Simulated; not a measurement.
Consider IrO2 (1T sheet).

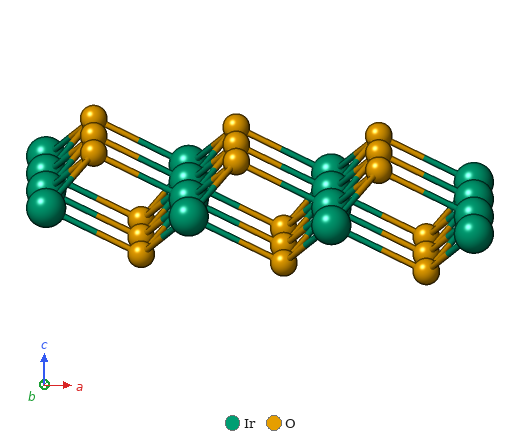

The structure (iridium teal, oxygen orange). 3×3×1 cells are drawn. Some periodic images of atoms are drawn too.

The cell holds 3 atoms: 1 Ir and 2 O. Its edges and angles: a = 3.148 Å, b = 3.148 Å, c = 28.793 Å, α = 90.0°, β = 90.0°, γ = 120.0°. Vacuum lies along c.

```xyz
3
Lattice="0.0000 2.2259 2.2259 2.2259 -2.2259 0.0000 16.6236 16.6236 -16.6236" Properties=species:S:1:pos:R:3
Ir    5.3395    5.3395   -5.3395
O     7.3377    5.1118   -5.1118
O     5.5672    5.5672   -3.3412
```

The structure was relaxed with PBE. The structure was generated from a model, not taken from a measurement. The runs that relaxed it are not among those shown. The program's search for lower electronic states was switched off, so nothing shows that the state found is the lowest. Spin-orbit coupling is left out unless a run names it. PAW set soft_2, made with PBE.

A constrained-RPA run (non-magnetic PBE; Ir d + anion p, bands v9 to c2, 6×6×1 mesh, medium accuracy) builds 11 functions on bands 12 eV wide, with 17.0 electrons in the window. The bare on-site interaction is 16.0 eV and the bare J 0.65 eV.

**Question.** Estimate U, U′ and J.

On the Ir d shell, U = 9.08 eV (57 % of the bare value), U′ = 8.07 eV, J = 0.50 eV.

The parent state is non-magnetic and the interaction static (zero frequency); U depends on the window and the orbitals, so it belongs to this model alone. Spin-orbit coupling, which is strong for atoms this heavy, is left out. A window that holds the anion p bands defines a model with explicit ligands; its U belongs to that model and is not the U of DFT+U.

Cost of the run (SCF and constrained RPA, PBE, IrO2, 3 atoms, k-mesh 9×9×1, cutoff 420 eV, screening k-mesh 6×6×1): 3 min of wall time on 8 threads of Arm Neoverse V1, shared host.

[Paths, hosts, dates, memory and timing lines, banners, echoed tables and standing remarks are left out of the program output.]

[Logs are printed without paths, hosts, clocks, repeated set-up lines and the standing remarks that a program may print on its own settings, such as how far it seeks lower states.]

[Runs of the session that timed out or met a known fault of the program may be left out.]

[Hosts, paths, dates, database ids (printed as entryN), source tags and the programs' standing remarks are cut or masked in the printed files.]
